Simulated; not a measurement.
# States layer by layer in 2H-WS₂ under honeycomb AlN

The density of states of 2H-WS₂ under honeycomb AlN, projected onto the atoms of each layer (PBEsol-D3(BJ), 18 × 18 k-points in the plane). Symbols along the top name the layers, the dashed line is the valence edge. The brightest or darkest 1 % of values share one colour.

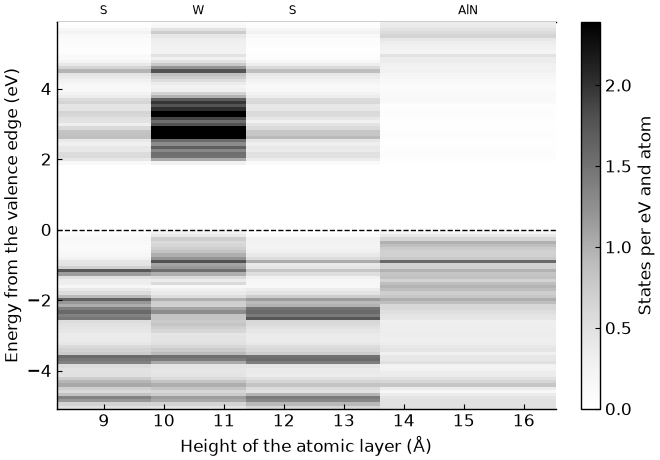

On this mesh of k-points the gap is 1.86 eV, and no layer has states in it. In the top 1 eV of the valence band the W layer at 10.6 Å has the most states per atom (0.78 per eV), in the lowest 1 eV of the conduction band the W layer at 10.6 Å (1.72). Spin–orbit coupling is left out. Both sheets share one cell in the plane, so at least one of them is strained.

Values given without a source come from calculations.

Run time: 32 s on 2 threads of Intel Xeon Platinum 8488C (Sapphire Rapids), shared host (SCF, bands and DOS, PBEsol-D3(BJ), AlWS2N, 5 atoms, k-mesh 18×18×1, cutoff 420 eV).
